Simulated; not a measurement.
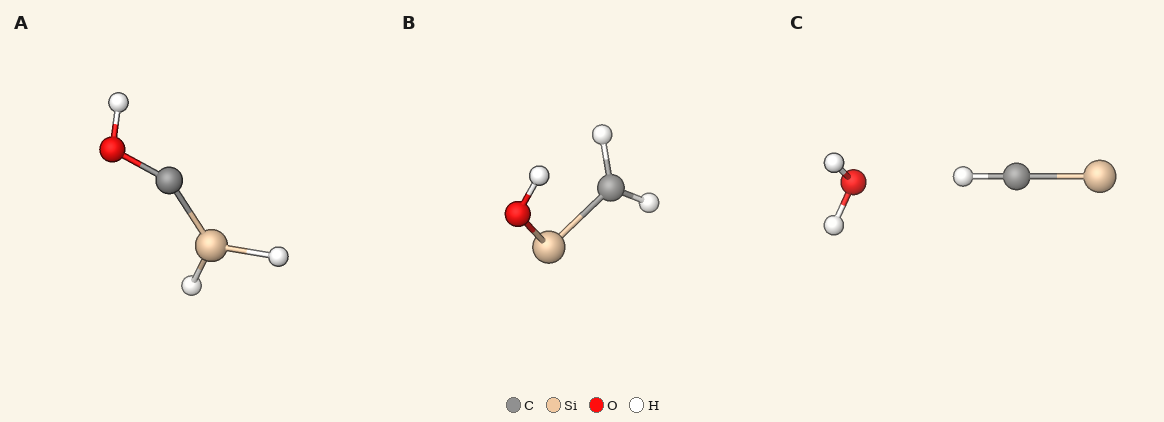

3 stationary structures of one formula. State: neutral, doublet. Geometries: PBE0-D4/def2-TZVP. Electronic energies: UHF-CCSD(T) (frozen core)/def2-TZVPP, without zero-point energy. No frequency run is at hand to confirm each as a minimum.

**Which is lowest in energy, and by how much?**

B is lowest (C1); C lies 2.457 eV above it, A lies 2.556 eV above it (C1).

The determinant isn't a pure spin state (⟨S²⟩ up to 1.20).

Timing: 3 timed runs behind this (CCSD(T)/def2-TZVPP) took 25 to 54 s of wall time each, on 2 threads of Arm Neoverse V2 or Intel Xeon 6975P-C. Shared hosts; development build.
